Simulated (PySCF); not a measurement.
C5H10N2Si (SMILES Cc1cnn([SiH3])c1C)

```xyz
18

C    -2.5594   -0.0045    0.4296
C    -1.1679    0.4806    0.2075
C    -0.7227    1.8183    0.1654
N     0.5684    1.8872   -0.0502
N     1.0075    0.6161   -0.1549
Si    2.7134    0.3493   -0.4497
C    -0.0246   -0.2591   -0.0025
C     0.1809   -1.7278   -0.0721
H    -2.9051   -0.5899   -0.4228
H    -3.2301    0.8406    0.5639
H    -2.6121   -0.6337    1.3184
H    -1.3038    2.7126    0.2843
H     3.2783    1.6847   -0.5082
H     3.2306   -0.4631    0.6559
H     2.8327   -0.3982   -1.7053
H     0.5899   -2.0119   -1.0414
H     0.8812   -2.0539    0.6966
H    -0.7659   -2.2409    0.0737
```

Geometry: GFN2-xTB.

These are results of PySCF 2.14.0, PBE0/pcSseg-1, SCF density, gas phase, non-relativistic, not measurements.

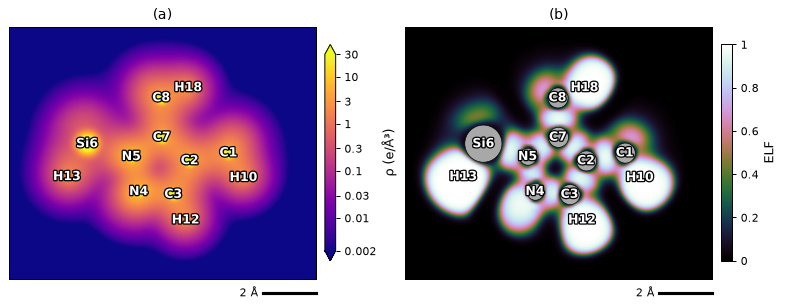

Figure 1. (a) electron density; (b) electron localisation function on the plane of atoms C2, C3 and N4. Grey discs cover the atomic cores in the ELF map.

Question: What does the map show?

Answer: Atoms in the plane: C, N, Si and H. C–N (1.31 Å): ρ is about 2.6 e/Å³ halfway; the ELF peaks at about 0.90 between the atoms; localised, covalent bonding. N–N (1.35 Å): the density is about 2.5 e/Å³ at the midpoint; the ELF peaks at about 0.90 between the atoms: localised, covalent bonding. C–C (1.38 Å): ρ is about 2.1 e/Å³ halfway; the ELF peaks at about 0.95 between the atoms: a covalent bond. Si–N (1.75 Å): ρ is about 1 e/Å³ halfway; the ELF peaks at about 0.95 between the atoms: a polar covalent bond. C–H (1.07 Å): the density is about 2.1 e/Å³ at the midpoint; the ELF climbs to about 1 towards the hydrogen, as it does in any bond to H (a covalent bond by its length). The ELF also peaks beside N4, away from the bonds: lone-pair regions.

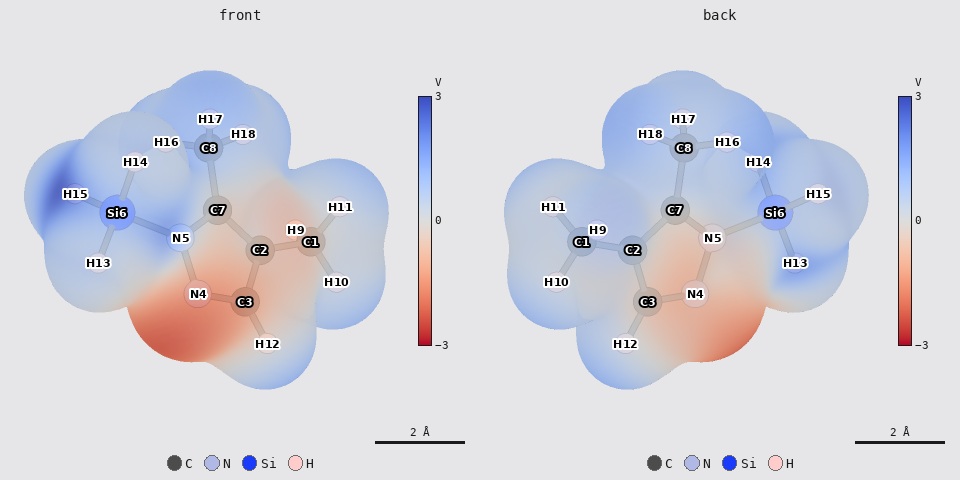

Figure 2. The electrostatic potential painted on the density surface at 0.004 e/bohr³, seen from the front and from behind; the colour scale runs from red (negative) to blue (positive).

Question: Which sites attract a positive test charge, and which a negative one?

Answer: A positive charge is drawn to the negative regions and a negative charge to the positive ones. The most negative region (about −2.3 V, or −53 kcal/mol for a unit charge) lies over N4, the most positive (about +2.5 V, or +58 kcal/mol for a unit charge) over Si6. N4 is a likely acceptor of a hydrogen bond.

The PBE0/pcSseg-1 NMR shielding run behind this (18 atoms in its input) took 30 s of wall time on one thread of Intel Xeon 6975P-C, with a peak memory of 0.86 GiB. The host was shared, so the time is rough.
